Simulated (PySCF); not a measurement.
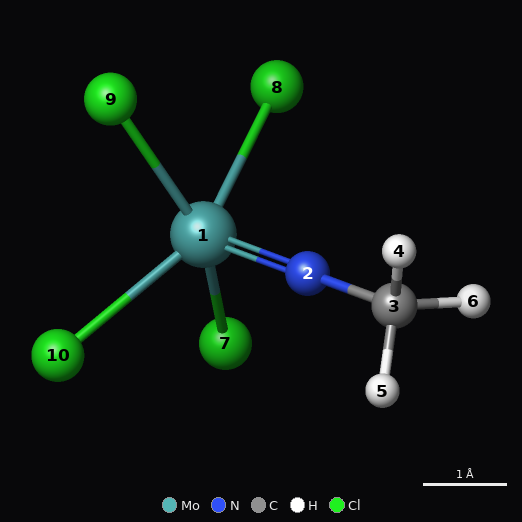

The view is orthographic, and the bar gives the scale. State: charge −1, doublet. Computed geometry: PBE0-D3(BJ)/def2-SVP optimisation. No frequency run is at hand to confirm it as a minimum. Other spin states may lie lower.

Write Cartesian coordinates in Å in the frame of the picture: x to the right, y up, z towards the viewer, origin at the mean of the atomic positions.

```xyz
10
CH3Cl4MoN
Mo  -0.97   0.36  -0.77
N    0.30  -0.11   0.23
C    1.36  -0.50   1.07
H    1.41   0.16   1.95
H    1.21  -1.54   1.42
H    2.32  -0.45   0.53
Cl  -0.70  -0.97  -2.73
Cl  -0.08   2.16  -2.04
Cl  -2.10   2.01   0.52
Cl  -2.74  -1.11  -0.18
```

Run time: the PBE0-D3(BJ)/def2-SVP geometry optimisation behind this (10 atoms in its input) needed 2 min of wall time on one thread (processor not recorded).
